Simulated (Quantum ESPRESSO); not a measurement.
## CrTe: magnetism against volume

Wanted: the trend of the moments of CrTe with volume.

Main program and level: Quantum ESPRESSO 7.5; PBE; plane waves with GBRV 1.5 PBE potentials, no spin-orbit coupling.

## Step 1: The starting structure

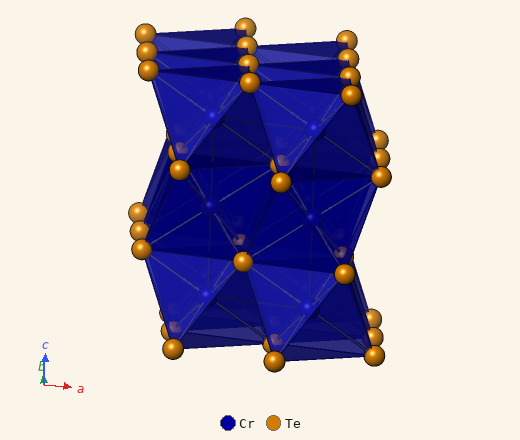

Start, viewed from a free direction; chromium blue, tellurium orange. 1×2×1 cells are drawn. Some periodic images of atoms are drawn too.

The lattice constants were typed from memory of published values and not checked against a source.

## Step 2: Volume 0.88, ferro ++

All lengths scale alike; the factor is that of the volume. Atoms keep their fractional places. Seeded atoms are those given a starting moment.

pw.in reads:

```
&CONTROL
  calculation = 'scf'
  prefix = 'pwscf'
  outdir = './tmp'
  pseudo_dir = './pseudo'
  disk_io = 'nowf'
  tprnfor = .true.
  tstress = .true.
/
&SYSTEM
  ibrav = 0
  celldm(1) = 8
  nat = 4
  ntyp = 2
  ecutwfc = 40
  ecutrho = 280
  nbnd = 31
  occupations = 'smearing'
  smearing = 'fd'
  degauss = 0.00367493
  nspin = 2
  starting_magnetization(1) = 0.2143
  starting_magnetization(2) = 0
/
&ELECTRONS
  conv_thr = 8d-09
  electron_maxstep = 150
  mixing_beta = 0.3
/
ATOMIC_SPECIES
Cr     51.9961 cr_pbe_v1.5.uspp.F.UPF
Te    127.6000 te_pbe_v1.uspp.F.UPF
CELL_PARAMETERS alat
   0.9031835099757    0.0000000000000    0.0000000000000
  -0.4515917549878    0.7821797821777    0.0000000000000
   0.0000000000000    0.0000000000000    1.4079702837209
ATOMIC_POSITIONS crystal
Cr      0.0000000000    0.0000000000    0.0000000000
Cr      0.0000000000    0.0000000000    0.5000000000
Te      0.3333333300    0.6666666700    0.2500000000
Te      0.6666666700    0.3333333300    0.7500000000
K_POINTS automatic
10 10 6 0 0 0
```

Launch:

```bash
$ OMP_NUM_THREADS=1 mpirun -n 4 pw.x -nk 4 -in pw.in > pw.out
```

The log of the run:

```text
Program PWSCF v.7.5 starts

     Message from routine setup:
     using ibrav=0 with symmetry is DISCOURAGED, use correct ibrav instead

     K-points division:     npool     =       4
     Subspace diagonalization in iterative solution of the eigenvalue problem:

     bravais-lattice index     =            0
     lattice parameter (alat)  =       8.0000  a.u.
     unit-cell volume          =     509.2676 (a.u.)^3
     number of atoms/cell      =            4
     number of atomic types    =            2
     number of electrons       =        40.00
     number of Kohn-Sham states=           31
     kinetic-energy cutoff     =      40.0000  Ry
     charge density cutoff     =     280.0000  Ry
     scf convergence threshold =      8.0E-09
     mixing beta               =       0.3000
     number of iterations used =            8  plain     mixing
     Exchange-correlation= SLA  PW   PBE  PBE
                           (   1   4   3   4   0   0   0)

     celldm(1)=   8.000000  celldm(2)=   0.000000  celldm(3)=   0.000000
     celldm(4)=   0.000000  celldm(5)=   0.000000  celldm(6)=   0.000000

     crystal axes: (cart. coord. in units of alat)
               a(1) = (   0.903184   0.000000   0.000000 )
               a(2) = (  -0.451592   0.782180   0.000000 )
               a(3) = (   0.000000   0.000000   1.407970 )

     reciprocal axes: (cart. coord. in units 2 pi/alat)
               b(1) = (  1.107195  0.639239 -0.000000 )
               b(2) = (  0.000000  1.278478  0.000000 )
               b(3) = (  0.000000 -0.000000  0.710242 )

     PseudoPot. # 1 for Cr read from file:
     cr_pbe_v1.5.uspp.F.UPF
     Pseudo is Ultrasoft + core correction, Zval = 14.0

     PseudoPot. # 2 for Te read from file:
     te_pbe_v1.uspp.F.UPF
     Pseudo is Ultrasoft + core correction, Zval =  6.0

     atomic species   valence    mass     pseudopotential
     Cr               14.00    51.99610     Cr( 1.00)
     Te                6.00   127.60000     Te( 1.00)

     Starting magnetic structure
     atomic species   magnetization
     Cr              0.214
     Te              0.000

     24 Sym. Ops., with inversion, found (12 have fractional translation)

   Cartesian axes

     site n.     atom                  positions (alat units)
         1        Cr     tau(   1) = (   0.0000000   0.0000000   0.0000000  )
         2        Cr     tau(   2) = (   0.0000000   0.0000000   0.7039851  )
         3        Te     tau(   3) = (  -0.0000000   0.5214532   0.3519926  )
         4        Te     tau(   4) = (   0.4515918   0.2607266   1.0559777  )

     number of k points=    56  Fermi-Dirac smearing, width (Ry)=  0.0037
                       cart. coord. in units 2pi/alat
        k(    1) = (   0.0000000   0.0000000   0.0000000), wk =   0.0016667
        k(    2) = (   0.0000000   0.0000000   0.1183737), wk =   0.0033333
        k(    3) = (   0.0000000   0.0000000   0.2367474), wk =   0.0033333
        k(    4) = (   0.0000000   0.0000000  -0.3551211), wk =   0.0016667
        k(    5) = (   0.0000000   0.1278478   0.0000000), wk =   0.0100000
        [... 51 further k-points ...]

     Dense  grid:    40217 G-vectors     FFT dimensions: (  40,  40,  60)

     Smooth grid:    17415 G-vectors     FFT dimensions: (  30,  30,  48)

     Check: negative core charge=   -0.000002
     Generating pointlists ...
     new r_m :   0.2595 (alat units)  2.0761 (a.u.) for type    1
     new r_m :   0.2595 (alat units)  2.0761 (a.u.) for type    2

     Initial potential from superposition of free atoms

     starting charge      37.9995, renormalised to      40.0000

     negative rho (up, down):  2.169E-03 1.397E-03
     Starting wfcs are   28 randomized atomic wfcs +    3 random wfcs

     Self-consistent Calculation

     iteration #  1     ecut=    40.00 Ry     beta= 0.30
     Davidson diagonalization with overlap
     ethr =  1.00E-02,  avg # of iterations =  5.5

     negative rho (up, down):  1.866E-03 2.105E-03

     total energy              =    -403.37504064 Ry
     estimated scf accuracy    <       2.18273957 Ry

     total magnetization       =     4.52 Bohr mag/cell
     absolute magnetization    =     4.66 Bohr mag/cell

     iteration #  2     ecut=    40.00 Ry     beta= 0.30
     Davidson diagonalization with overlap
     ethr =  5.46E-03,  avg # of iterations =  2.6

     negative rho (up, down):  1.266E-03 2.303E-03

     total energy              =    -403.81968364 Ry
     estimated scf accuracy    <       0.81728468 Ry

     total magnetization       =     5.53 Bohr mag/cell
     absolute magnetization    =     6.00 Bohr mag/cell

     [... further iterations left out ...]

     iteration # 12     ecut=    40.00 Ry     beta= 0.30
     Davidson diagonalization with overlap
     ethr =  3.67E-10,  avg # of iterations =  2.5

     negative rho (up, down):  0.000E+00 4.931E-03

     total energy              =    -403.94736915 Ry
     estimated scf accuracy    <       0.00000001 Ry

     total magnetization       =     6.09 Bohr mag/cell
     absolute magnetization    =     6.48 Bohr mag/cell

     iteration # 13     ecut=    40.00 Ry     beta= 0.30
     Davidson diagonalization with overlap
     ethr =  2.81E-11,  avg # of iterations =  3.8

     negative rho (up, down):  0.000E+00 4.930E-03

     Magnetic moment per site  (integrated on atomic sphere of radius R)
     atom   1 (R=0.260)  charge= 12.5627  magn=  2.8468
     atom   2 (R=0.260)  charge= 12.5627  magn=  2.8468
     atom   3 (R=0.260)  charge=  3.1591  magn= -0.0615
     atom   4 (R=0.260)  charge=  3.1591  magn= -0.0615

     End of self-consistent calculation

     Number of k-points >= 100: set verbosity='high' to print the bands.

     the Fermi energy is    13.1340 ev

!    total energy              =    -403.94736919 Ry
     estimated scf accuracy    <          5.2E-09 Ry
     smearing contrib. (-TS)   =      -0.00163705 Ry
     internal energy E=F+TS    =    -403.94573214 Ry

     The total energy is F=E-TS. E is the sum of the following terms:
     one-electron contribution =    -205.97806190 Ry
     hartree contribution      =     121.18303022 Ry
     xc contribution           =     -74.56938631 Ry
     ewald contribution        =    -244.58131415 Ry

     total magnetization       =     6.09 Bohr mag/cell
     absolute magnetization    =     6.48 Bohr mag/cell

     convergence has been achieved in  13 iterations

     negative rho (up, down):  0.000E+00 4.930E-03

     Forces acting on atoms (cartesian axes, Ry/au):

     atom    1 type  1   force =     0.00000000    0.00000000    0.00000000
     atom    2 type  1   force =     0.00000000   -0.00000000    0.00000000
     atom    3 type  2   force =     0.00000000    0.00000000    0.00000000
     atom    4 type  2   force =     0.00000000   -0.00000000    0.00000000

     Total force =     0.000000     Total SCF correction =     0.000000

     Computing stress (Cartesian axis) and pressure

     negative rho (up, down):  0.000E+00 4.930E-03
          total   stress  (Ry/bohr**3)                   (kbar)     P=      137.47
   0.00102374  -0.00000000   0.00000000          150.60       -0.00        0.00
  -0.00000000   0.00102374   0.00000000           -0.00      150.60        0.00
   0.00000000   0.00000000   0.00075592            0.00        0.00      111.20

=------------------------------------------------------------------------------=
   JOB DONE.
=------------------------------------------------------------------------------=
```

Wall time 34 s (4 MPI ranks of Intel Xeon at 2.60GHz (Ice Lake), shared host); peak memory 0.55 GiB; 2.3 min of CPU time.

Spin moment in the atom's sphere by atom:

```tsv
atom	spin moment in the atom's sphere (μB)
Cr1	2.85
Cr2	2.85
Te3	-0.06
Te4	-0.06
```

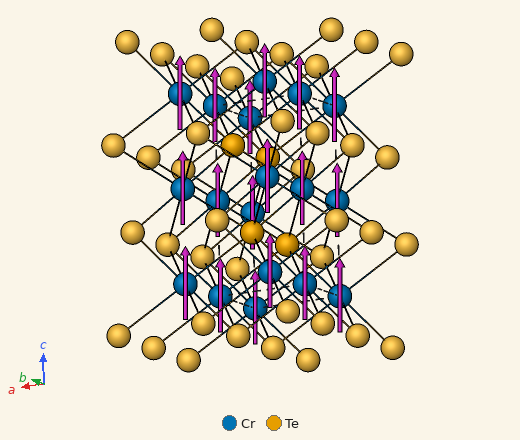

Spin moment in the atom's sphere as arrows, the longest 2.85 μB. Up and down stand for the sign. Arrows give size and sign along the axis of quantisation, drawn up and down the page. 1×2×1 cells are drawn. Some periodic images of atoms are drawn too.

This step gave:

```yaml
smearing_term_ts: 0.02227 eV
pressure: 13.75 GPa
magnetization: 6.093 μB
absolute_magnetization: 6.482 μB
final_state: ferromagnetic
```

## Step 3: Volume 0.88, antiferro +-

pw.in: that of step 2 with these lines changed.

```diff
@@ -13,6 +13,6 @@
   nat = 4
-  ntyp = 2
+  ntyp = 3
   ecutwfc = 40
   ecutrho = 280
-  nbnd = 31
+  nbnd = 28
   occupations = 'smearing'
@@ -22,3 +22,4 @@
   starting_magnetization(1) = 0.2143
-  starting_magnetization(2) = 0
+  starting_magnetization(2) = -0.2143
+  starting_magnetization(3) = 0
 /
@@ -30,3 +31,4 @@
 ATOMIC_SPECIES
-Cr     51.9961 cr_pbe_v1.5.uspp.F.UPF
+Cr1    51.9961 cr_pbe_v1.5.uspp.F.UPF
+Cr2    51.9961 cr_pbe_v1.5.uspp.F.UPF
 Te    127.6000 te_pbe_v1.uspp.F.UPF
@@ -37,4 +39,4 @@
 ATOMIC_POSITIONS crystal
-Cr      0.0000000000    0.0000000000    0.0000000000
-Cr      0.0000000000    0.0000000000    0.5000000000
+Cr1     0.0000000000    0.0000000000    0.0000000000
+Cr2     0.0000000000    0.0000000000    0.5000000000
 Te      0.3333333300    0.6666666700    0.2500000000
```

The log of the run:

```text
     [... lines left out ...]
Program PWSCF v.7.5 starts
     [... lines left out ...]
     number of atoms/cell      =            4
     [... lines left out ...]
     number of electrons       =        40.00
     number of Kohn-Sham states=           28
     kinetic-energy cutoff     =      40.0000  Ry
     charge density cutoff     =     280.0000  Ry
     scf convergence threshold =      8.0E-09
     [... lines left out ...]
     12 Sym. Ops., with inversion, found
     [... lines left out ...]
     number of k points=    72  Fermi-Dirac smearing, width (Ry)=  0.0037
     [... lines left out ...]
     iteration # 14     ecut=    40.00 Ry     beta= 0.30
     [... lines left out ...]
     Magnetic moment per site  (integrated on atomic sphere of radius R)
     atom   1 (R=0.260)  charge= 12.5599  magn=  2.7437
     atom   2 (R=0.260)  charge= 12.5599  magn= -2.7437
     atom   3 (R=0.260)  charge=  3.1561  magn= -0.0000
     atom   4 (R=0.260)  charge=  3.1561  magn= -0.0000
     [... lines left out ...]
     the Fermi energy is    12.9356 ev
!    total energy              =    -403.94776144 Ry
     estimated scf accuracy    <          1.0E-09 Ry
     smearing contrib. (-TS)   =      -0.00249863 Ry
     [... lines left out ...]
     total magnetization       =    -0.00 Bohr mag/cell
     absolute magnetization    =     6.18 Bohr mag/cell
     convergence has been achieved in  14 iterations
     [... lines left out ...]
     Total force =     0.000002     Total SCF correction =     0.000016
     [... lines left out ...]
          total   stress  (Ry/bohr**3)                   (kbar)     P=      124.94
     [... lines left out ...]
```

Elapsed: 42 s, on 4 MPI ranks; peak memory 0.58 GiB.

Spin moment in the atom's sphere by atom:

```tsv
atom	spin moment in the atom's sphere (μB)
Cr1	2.74
Cr2	-2.74
Te3	0.00
Te4	0.00
```

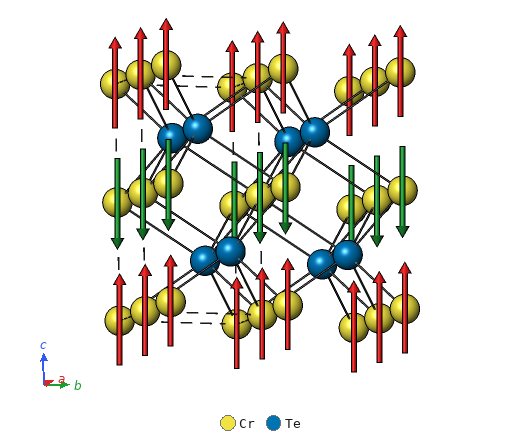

Spin moment in the atom's sphere as arrows, the longest 2.74 μB. Up and down stand for the sign. Arrows give size and sign along the axis of quantisation, drawn up and down the page. The two directions have two colours. Bonds to atoms that aren't drawn are left out. 2×2×1 cells are drawn. Some periodic images of atoms are drawn too.

Numbers from this step:

| Item | Value |
| --- | --- |
| smearing term TS | 0.03400 eV |
| pressure | 12.49 GPa |
| magnetization | 0 μB |
| absolute magnetization | 6.175 μB |
| final state | antiferromagnetic |

## Step 4: Volume 0.88, no spin polarisation

pw.in: that of step 3 with these lines changed.

```diff
@@ -13,3 +13,3 @@
   nat = 4
-  ntyp = 3
+  ntyp = 2
   ecutwfc = 40
@@ -20,6 +20,2 @@
   degauss = 0.00367493
-  nspin = 2
-  starting_magnetization(1) = 0.2143
-  starting_magnetization(2) = -0.2143
-  starting_magnetization(3) = 0
 /
@@ -31,4 +27,3 @@
 ATOMIC_SPECIES
-Cr1    51.9961 cr_pbe_v1.5.uspp.F.UPF
-Cr2    51.9961 cr_pbe_v1.5.uspp.F.UPF
+Cr     51.9961 cr_pbe_v1.5.uspp.F.UPF
 Te    127.6000 te_pbe_v1.uspp.F.UPF
@@ -39,4 +34,4 @@
 ATOMIC_POSITIONS crystal
-Cr1     0.0000000000    0.0000000000    0.0000000000
-Cr2     0.0000000000    0.0000000000    0.5000000000
+Cr      0.0000000000    0.0000000000    0.0000000000
+Cr      0.0000000000    0.0000000000    0.5000000000
 Te      0.3333333300    0.6666666700    0.2500000000
```

The log of the run:

```text
     [... lines left out ...]
Program PWSCF v.7.5 starts
     [... lines left out ...]
     number of atoms/cell      =            4
     [... lines left out ...]
     number of electrons       =        40.00
     number of Kohn-Sham states=           28
     kinetic-energy cutoff     =      40.0000  Ry
     charge density cutoff     =     280.0000  Ry
     scf convergence threshold =      8.0E-09
     [... lines left out ...]
     24 Sym. Ops., with inversion, found (12 have fractional translation)
     [... lines left out ...]
     number of k points=    56  Fermi-Dirac smearing, width (Ry)=  0.0037
     [... lines left out ...]
     iteration # 12     ecut=    40.00 Ry     beta= 0.30
     [... lines left out ...]
     the Fermi energy is    12.7715 ev
!    total energy              =    -403.85418443 Ry
     estimated scf accuracy    <          2.3E-09 Ry
     smearing contrib. (-TS)   =      -0.00659918 Ry
     [... lines left out ...]
     convergence has been achieved in  12 iterations
     [... lines left out ...]
     Total force =     0.000000     Total SCF correction =     0.000000
     [... lines left out ...]
          total   stress  (Ry/bohr**3)                   (kbar)     P=       12.44
     [... lines left out ...]
```

Elapsed: 17 s, on 4 MPI ranks; peak memory 0.44 GiB; 68 s of CPU time.

Read from the output:

```
smearing term TS : 0.08979 eV
pressure         : 1.244 GPa
final state      : non-magnetic (no spin polarisation)
```

## Step 5: Volume 1.12, ferro ++

pw.in: that of step 4 with these lines changed.

```diff
@@ -16,3 +16,3 @@
   ecutrho = 280
-  nbnd = 28
+  nbnd = 31
   occupations = 'smearing'
@@ -20,2 +20,5 @@
   degauss = 0.00367493
+  nspin = 2
+  starting_magnetization(1) = 0.2143
+  starting_magnetization(2) = 0
 /
@@ -30,5 +33,5 @@
 CELL_PARAMETERS alat
-   0.9031835099757    0.0000000000000    0.0000000000000
-  -0.4515917549878    0.7821797821777    0.0000000000000
-   0.0000000000000    0.0000000000000    1.4079702837209
+   0.9787860776849    0.0000000000000    0.0000000000000
+  -0.4893930388425    0.8476535195640    0.0000000000000
+   0.0000000000000    0.0000000000000    1.5258269180936
 ATOMIC_POSITIONS crystal
```

The log of the run:

```text
     [... lines left out ...]
Program PWSCF v.7.5 starts
     [... lines left out ...]
     number of atoms/cell      =            4
     [... lines left out ...]
     number of electrons       =        40.00
     number of Kohn-Sham states=           31
     kinetic-energy cutoff     =      40.0000  Ry
     charge density cutoff     =     280.0000  Ry
     scf convergence threshold =      8.0E-09
     [... lines left out ...]
     24 Sym. Ops., with inversion, found (12 have fractional translation)
     [... lines left out ...]
     number of k points=    56  Fermi-Dirac smearing, width (Ry)=  0.0037
     [... lines left out ...]
     iteration # 13     ecut=    40.00 Ry     beta= 0.30
     [... lines left out ...]
     Magnetic moment per site  (integrated on atomic sphere of radius R)
     atom   1 (R=0.281)  charge= 12.6659  magn=  3.7341
     atom   2 (R=0.281)  charge= 12.6659  magn=  3.7341
     atom   3 (R=0.281)  charge=  3.6686  magn= -0.1159
     atom   4 (R=0.281)  charge=  3.6686  magn= -0.1159
     [... lines left out ...]
     the Fermi energy is     9.4711 ev
!    total energy              =    -403.99541700 Ry
     estimated scf accuracy    <          4.3E-10 Ry
     smearing contrib. (-TS)   =      -0.00112900 Ry
     [... lines left out ...]
     total magnetization       =     7.91 Bohr mag/cell
     absolute magnetization    =     8.48 Bohr mag/cell
     convergence has been achieved in  13 iterations
     [... lines left out ...]
     Total force =     0.000000     Total SCF correction =     0.000000
     [... lines left out ...]
          total   stress  (Ry/bohr**3)                   (kbar)     P=      -11.10
     [... lines left out ...]
```

It took 41 s on 4 MPI ranks; peak memory 0.66 GiB.

This step gave:

| Quantity | Value |
| --- | --- |
| smearing term TS | 0.01536 eV |
| pressure | -1.110 GPa |
| magnetization | 7.913 μB |
| absolute magnetization | 8.481 μB |
| final state | ferromagnetic |
| largest moment | 3.734 μB |

## Step 6: All points

The runs not shown differ from these in the moved quantity alone.

States, by row:

```tsv
volume	ferro ++	antiferro +-	no spin polarisation
0.88	ferromagnetic	antiferromagnetic	non-magnetic
0.91	ferromagnetic	antiferromagnetic	non-magnetic
0.94	ferromagnetic	antiferromagnetic	non-magnetic
0.97	ferromagnetic	antiferromagnetic	non-magnetic
1	ferromagnetic	antiferromagnetic	non-magnetic
1.03	ferromagnetic	antiferromagnetic	non-magnetic
1.06	ferromagnetic	antiferromagnetic	non-magnetic
1.09	ferromagnetic	antiferromagnetic	non-magnetic
1.12	ferromagnetic	antiferromagnetic	non-magnetic
```

The largest site moment by volume:

```tsv
volume (factor)	ferro ++ (μB)	antiferro +- (μB)
0.8800	2.85	2.74
0.9100	2.99	2.87
0.9400	3.14	3.00
0.9700	3.27	3.12
1.0000	3.39	3.21
1.0300	3.50	3.30
1.0600	3.60	3.37
1.0900	3.68	3.44
1.1200	3.73	3.51
```

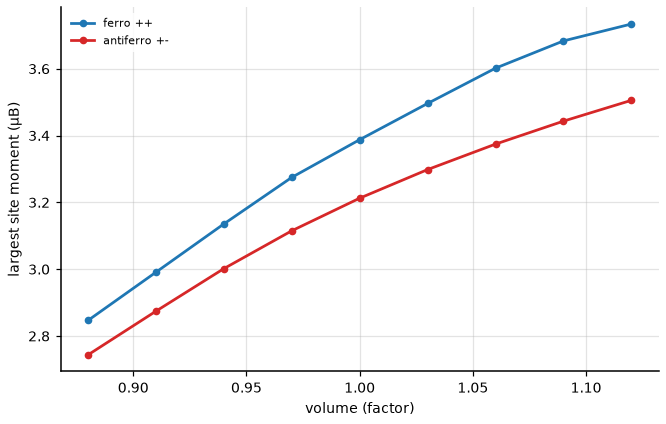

Largest site moment against volume.

Table of energy less that of the parallel start by volume; values in meV a seeded atom:

```tsv
volume (factor)	antiferro +-	no spin polarisation
0.8800	-2.67	634
0.9100	8.56	736
0.9400	21.0	842
0.9700	36.4	953
1.0000	53.0	1065
1.0300	71.2	1178
1.0600	91.4	1292
1.0900	113	1405
1.1200	134	1515
```

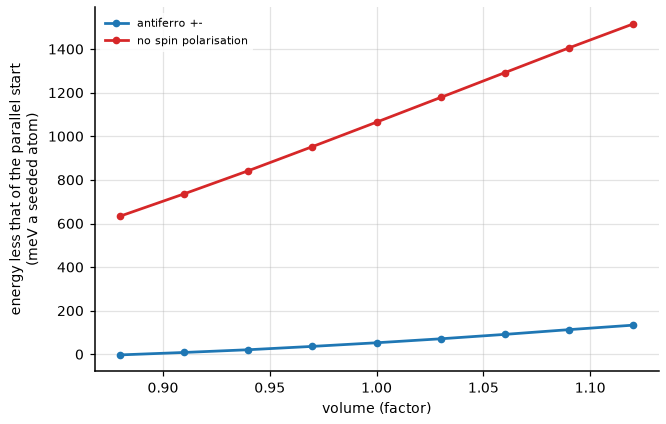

Energy less that of the parallel start, plotted against volume.

Table of energy over the lowest by volume; values in meV an atom:

```tsv
volume (factor)	ferro ++	antiferro +-	no spin polarisation
0.8800	165	164	482
0.9100	116	120	484
0.9400	78.2	88.8	499
0.9700	49.0	67.2	525
1.0000	27.6	54.1	560
1.0300	13.0	48.6	602
1.0600	4.05	49.7	650
1.0900	0	56.6	703
1.1200	1.50	68.4	759
```

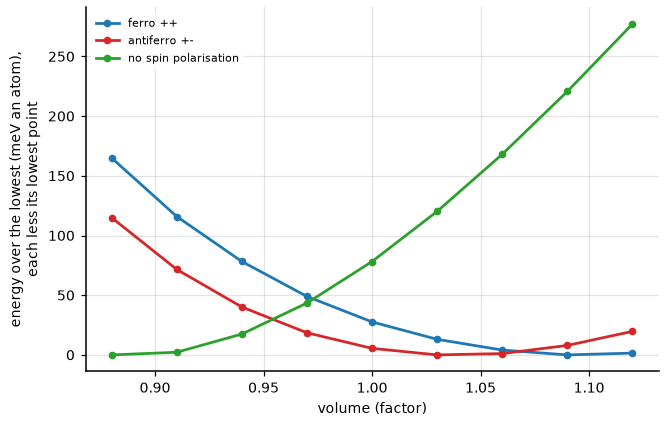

Energy over the lowest against volume. Each curve is drawn from its own lowest point.

## Step 7: Outcome

```yaml
moment_parallel_start: 2.85 to 3.73 μB
states_met_from_these_starts: antiferromagnetic and ferromagnetic
```

**Reading.** The moment of the parallel start goes from 2.85 μB at 0.88 to 3.73 μB at 1.12. The net moment of the cell goes from 6.09 to 7.91 μB. The radius of the spheres follows the nearest distance, so part of the change of the site moments is the spheres'. The largest moment of the start antiferro +- lies between 2.74 and 3.51 μB. The start antiferro +- crosses the parallel one in energy within the series: it lies lower at 0.88.

[Logs and program files are shortened in this print: banners, set-up blocks, solver, clock and traceback lines can be left out without a mark of their own.]

[Logs are printed without paths, hosts, clocks, repeated set-up lines and the standing remarks that a program may print on its own settings, such as how far it seeks lower states.]

[Hosts, paths, dates, database ids (printed as entryN), source tags and the programs' standing remarks are cut or masked in the printed files.]

[Where a cell is said to come from a database of computed structures, the database is the Materials Project.]
